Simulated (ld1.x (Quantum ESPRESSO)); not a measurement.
# Tm: generating and testing a PAW potential

Aim: build the potential from the settings below, then test how well it stands in for the atom: other configurations, scattering, ghost states and the plane-wave cutoff that it needs.

The numbers are computed with ld1.x (Quantum ESPRESSO) 7.5 (LDA (PZ), scalar-relativistic, spin-unpolarised reference atom).

### Step 1. The atom and the settings

The settings as typed:

| Item | Value |
| --- | --- |
| element | thulium (Tm, Z = 69) |
| type | PAW |
| frozen core | [Kr] |
| valence charge | 33 |
| reference configuration | 4d10 4f13 5s2 5p6 5d1 6s1 6p0 |
| partial waves | 5s (bound): rcut 1.75, rcutus 2.40 bohr; 6s (bound): rcut 1.75, rcutus 2.40 bohr; 5p (bound): rcut 1.95, rcutus 2.65 bohr; 6p (bound, empty): rcut 1.95, rcutus 2.65 bohr; 4d (bound): rcut 0.80, rcutus 0.90 bohr; 5d (bound): rcut 0.80, rcutus 0.90 bohr; 4f (bound): rcut 0.65, rcutus 0.85 bohr; 4f channel at 0.25 Ry: rcut 0.65, rcutus 0.85 bohr |
| local potential | all-electron potential smoothed inside 0.65 bohr (lloc = -2) |
| core correction | Bessel-smoothed model core inside 0.65 bohr |
| augmentation charge | PSQ, inside the norm-conserving radii |

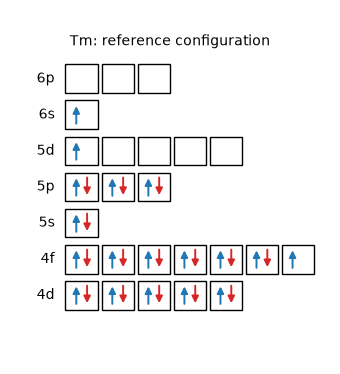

The outer shells as boxes. The arrows follow Hund's rule for the drawing; the calculation itself is spin-unpolarised.

An earlier all-electron run gives the scale for the radii.

All-electron outer shells of the reference configuration (LDA (PZ), scalar-relativistic, ld1.x):

```csv
shell,level (eV),outermost node (bohr),outermost maximum (bohr)
4s,-441.41,0.26,0.46
4p,-325.26,0.26,0.49
4d,-171.03,0.24,0.50
5s,-53.02,0.59,1.10
5p,-26.58,0.64,1.26
6s,-4.01,1.49,3.29
4f,-2.87,–,0.49
6p,-1.28,1.85,4.85
5d,-0.86,0.72,2.21
```

### Step 2. Generation

Input file Tm.in:

```
 &input
   title='Tm', zed=69., rel=1, dft='PZ', iswitch=3,
   config='[Xe] 4f13 5d1 6s1 6p0',
   nld=4, rlderiv=2.90, eminld=-15.0, emaxld=5.0, deld=0.04
 /
 &inputp
   pseudotype=3, lpaw=.true., tm=.true., lloc=-2, rcloc=0.65,
   nlcc=.true., new_core_ps=.true., rcore=0.65,
   which_augfun='PSQ', rmatch_augfun_nc=.true.,
   file_pseudopw='Tm.UPF', file_wfcaegen='ae.wfc', file_wfcncgen='nc.wfc', file_beta='beta', file_chi='chi', file_wfcusgen='us.wfc'
 /
8
5S  1  0   2.00   0.00  1.75  2.40  0.0
6S  2  0   1.00   0.00  1.75  2.40  0.0
5P  2  1   6.00   0.00  1.95  2.65  0.0
6P  3  1   0.00   0.00  1.95  2.65  0.0
4D  3  2  10.00   0.00  0.80  0.90  0.0
5D  4  2   1.00   0.00  0.80  0.90  0.0
4F  4  3  13.00   0.00  0.65  0.85  0.0
4F  4  3   0.00   0.25  0.65  0.85  0.0
 &test
   configts(1)='4d10 4f13 5s2 5p6 5d1 6s1 6p0'
 /
```

Command:

```bash
$ ld1.x < Tm.in > Tm.out
```

What the program wrote to Tm.out (without the banner and most projector matrices):

```text
     Program LD1 v.7.5
     --------------------------- All-electron run ----------------------------

     Tm
     scalar relativistic calculation

     atomic number is 69.00
     dft =PZ   lsd =0 sic =0 latt =0  beta=0.20 tr2=1.0E-14
     Exchange-correlation= PZ
                           (   1   1   0   0   0   0   0)
     mesh =1269 r(mesh) = 101.07810 a.u. xmin = -7.00 dx = 0.01250
     1 Ry =  13.60569312 eV, c = 137.03599908

     n l     nl                  e(Ry)          e(Ha)          e(eV)
     1 0     1S 1( 2.00)     -4353.9679     -2176.9840    -59238.7517
     2 0     2S 1( 2.00)      -734.6380      -367.3190     -9995.2598
     2 1     2P 1( 6.00)      -648.8776      -324.4388     -8828.4291
     3 0     3S 1( 2.00)      -165.0434       -82.5217     -2245.5303
     3 1     3P 1( 6.00)      -139.0781       -69.5390     -1892.2539
     4 0     4S 1( 2.00)       -32.4427       -16.2214      -441.4055
     4 1     4P 1( 6.00)       -23.9060       -11.9530      -325.2576
     3 2     3D 1(10.00)      -106.9662       -53.4831     -1455.3497
     5 0     5S 1( 2.00)        -3.8970        -1.9485       -53.0213
     5 1     5P 1( 6.00)        -1.9536        -0.9768       -26.5801
     4 2     4D 1(10.00)       -12.5706        -6.2853      -171.0318
     4 3     4F 1(13.00)        -0.2110        -0.1055        -2.8712
     5 2     5D 1( 1.00)        -0.0633        -0.0317        -0.8614
     6 0     6S 1( 1.00)        -0.2945        -0.1472        -4.0069
     6 1     6P 1( 0.00)        -0.0938        -0.0469        -1.2768

     final scf error:  9.3E-15 reached in  35 iterations

     Etot =  -27117.829616 Ry,  -13558.914808 Ha, -368956.867913 eV

     Ekin =   29471.989928 Ry,   14735.994964 Ha,  400986.850685 eV
     Encl =  -66673.942052 Ry,  -33336.971026 Ha, -907145.194859 eV
     Eh   =   10637.552199 Ry,    5318.776100 Ha,  144731.270799 eV
     Exc  =    -553.429691 Ry,    -276.714845 Ha,   -7529.794538 eV

     normalization and overlap integrals

     s(1S/1S) =  1.000000  <r> =   0.0200  <r2> =    0.0005  r(max) =   0.0126
     s(2S/2S) =  1.000000  <r> =   0.0849  <r2> =    0.0085  r(max) =   0.0718
     s(2P/2P) =  1.000000  <r> =   0.0754  <r2> =    0.0069  r(max) =   0.0588
     s(3S/3S) =  1.000000  <r> =   0.2212  <r2> =    0.0559  r(max) =   0.2026
     s(3P/3P) =  1.000000  <r> =   0.2205  <r2> =    0.0563  r(max) =   0.2001
     s(4S/4S) =  1.000000  <r> =   0.4981  <r2> =    0.2802  r(max) =   0.4623
     s(4P/4P) =  1.000000  <r> =   0.5287  <r2> =    0.3182  r(max) =   0.4860
     s(3D/3D) =  1.000000  <r> =   0.1999  <r2> =    0.0469  r(max) =   0.1638
     s(5S/5S) =  1.000000  <r> =   1.2306  <r2> =    1.7094  r(max) =   1.0952
     s(5P/5P) =  1.000000  <r> =   1.4791  <r2> =    2.5042  r(max) =   1.2566
     s(4D/4D) =  1.000000  <r> =   0.5718  <r2> =    0.3799  r(max) =   0.4983
     s(4F/4F) =  1.000001  <r> =   0.8138  <r2> =    0.9420  r(max) =   0.4921
     s(5D/5D) =  1.000000  <r> =   3.9966  <r2> =   21.4880  r(max) =   2.2054
     s(6S/6S) =  1.000000  <r> =   3.9833  <r2> =   18.1920  r(max) =   3.2900
     s(6P/6P) =  1.000000  <r> =   6.0057  <r2> =   41.9548  r(max) =   4.8472

     ------------------------ End of All-electron run ------------------------

     --------------------- Generating PAW atomic setup --------------------

      Generating local potential from pseudized AE potential:
      Matching radius rcloc =   0.6500
      Enforcing V''(0)=0 (lloc=-2)

      Local pseudo, rcloc= 0.648 Estimated cut-off energy=    74.49 Ry

      Computing core charge for nlcc:

       r > 0.66 : true rho core
      Core charge pseudized with two Bessel functions
      Integrated core pseudo-charge :  13.50
      Wfc-us  5S rcutus= 2.377  Estimated cut-off energy=    10.15 Ry
      Wfc-us  6S rcutus= 2.377  Estimated cut-off energy=    20.72 Ry
      Wfc-us  5P rcutus= 2.627  Estimated cut-off energy=    12.53 Ry
      Wfc-us  6P rcutus= 2.627  Estimated cut-off energy=    23.53 Ry
      Wfc-us  4D rcutus= 0.897  Estimated cut-off energy=   151.00 Ry
      Wfc-us  5D rcutus= 0.897  Estimated cut-off energy=   262.53 Ry
      Wfc-us  4F rcutus= 0.853  Estimated cut-off energy=   215.15 Ry
      Wfc-us  4F rcutus= 0.853  Estimated cut-off energy=   217.46 Ry

     Required augmentation: PSQ   radius:    2.650000

     Q pseudized with Bessel functions
     Expected ecutrho=    1319.4442 due to l1=  3   l2=  3

     Estimated PAW energy =-1648.286129 Ryd

     The PAW screened D coefficients
    10.63487    11.70963     0.00000     0.00000     0.00000     0.00000
     0.00000     0.00000
    11.70963    10.62728     0.00000     0.00000     0.00000     0.00000
     0.00000     0.00000
     0.00000     0.00000     0.49542     1.66174     0.00000     0.00000
     0.00000     0.00000
     0.00000     0.00000     1.66174     1.37898     0.00000     0.00000
     0.00000     0.00000
     0.00000     0.00000     0.00000     0.00000    -6.38155     0.23803
     0.00000     0.00000
     0.00000     0.00000     0.00000     0.00000     0.23803    -0.26662
     0.00000     0.00000
     0.00000     0.00000     0.00000     0.00000     0.00000     0.00000
    -3.51334    -2.14749
     0.00000     0.00000     0.00000     0.00000     0.00000     0.00000
    -2.14749    -1.31132

     The PAW descreened D coefficients (US)
     7.21656     2.73987     0.00000     0.00000     0.00000     0.00000
     0.00000     0.00000
     2.73987    -0.60137     0.00000     0.00000     0.00000     0.00000
     0.00000     0.00000
     0.00000     0.00000     4.41055     1.33717     0.00000     0.00000
     0.00000     0.00000
     0.00000     0.00000     1.33717    -7.41030     0.00000     0.00000
     0.00000     0.00000
     0.00000     0.00000     0.00000     0.00000    18.71215    -0.63676
     0.00000     0.00000
     0.00000     0.00000     0.00000     0.00000    -0.63676    -2.10015
     0.00000     0.00000
     0.00000     0.00000     0.00000     0.00000     0.00000     0.00000
    13.42097     8.52635
     0.00000     0.00000     0.00000     0.00000     0.00000     0.00000
     8.52635     5.41528

     ------------------- End of pseudopotential generation -------------------

     [... the all-electron block is printed once more ...]


     Computing logarithmic derivative in   2.88540
     Computing logarithmic derivative in   2.88540
     Computing the partial wave expansion
     R is outside the sphere for l=    0 j= 0.00
     R is outside the sphere for l=    0 j= 0.00
     R is outside the sphere for l=    1 j= 0.00
     R is outside the sphere for l=    1 j= 0.00
     R is outside the sphere for l=    2 j= 0.00
     R is outside the sphere for l=    2 j= 0.00
     R is outside the sphere for l=    3 j= 0.00
     R is outside the sphere for l=    3 j= 0.00

     ---------------------- Testing the pseudopotential ----------------------

     Tm
     scalar relativistic calculation

     atomic number is 69.00   valence charge is 33.00
     dft = SLA  PZ   NOGX NOGC   lsd =0 sic =0 latt =0  beta=0.20 tr2=1.0E-14
     mesh =1269 r(mesh) = 101.07810 xmin = -7.00 dx = 0.01250

     n l     nl             e AE (Ry)        e PS (Ry)    De AE-PS (Ry)
     3 2     4D   1(10.00)      -12.57061      -12.57102        0.00041
     4 3     4F   1(13.00)       -0.21103       -0.21134        0.00031
     1 0     5S   1( 2.00)       -3.89700       -3.89732        0.00033
     2 1     5P   1( 6.00)       -1.95360       -1.95389        0.00029
     4 2     5D   1( 1.00)       -0.06331       -0.06339        0.00008
     2 0     6S   1( 1.00)       -0.29450       -0.29460        0.00010
     3 1     6P   1( 0.00)       -0.09385       -0.09390        0.00006

     eps = 5.3E-15  iter =  9

     Etot =  -27117.829616 Ry,  -13558.914808 Ha, -368956.867913 eV
     Etotps = -1648.285504 Ry,    -824.142752 Ha,  -22426.066750 eV

     Ekin =    1665.349637 Ry,     832.674818 Ha,   22658.236101 eV
     Encl =   -3834.739382 Ry,   -1917.369691 Ha,  -52174.287234 eV
     Ehrt =    1074.533443 Ry,     537.266722 Ha,   14619.772276 eV
     Ecxc =    -553.429202 Ry,    -276.714601 Ha,   -7529.787892 eV
     (Ecc =     -47.860337 Ry,     -23.930169 Ha,    -651.173061 eV)

     ---------------------- End of pseudopotential test ----------------------
```

It took 4.3 s on 1 thread, shared host. (Generation and the later configuration tests together.)

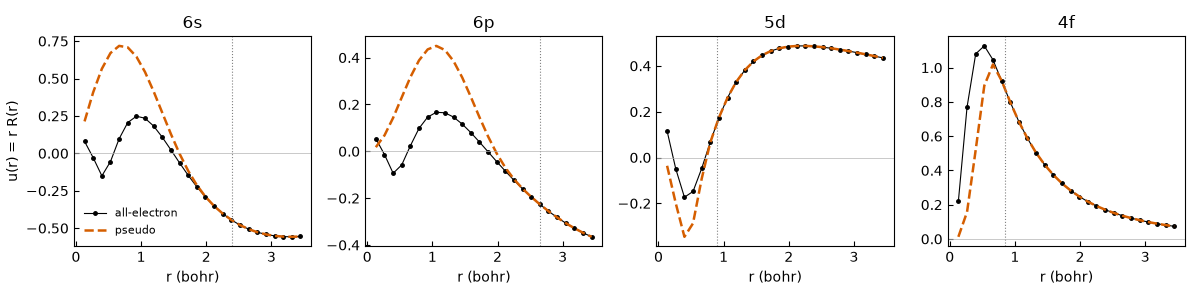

All-electron and pseudo partial waves (6s, 6p, 5d, 4f), with the matching radii dotted. The curves join 26 sampled radii, too few to resolve the innermost nodes.

(Part 1 of 2 ends here.)
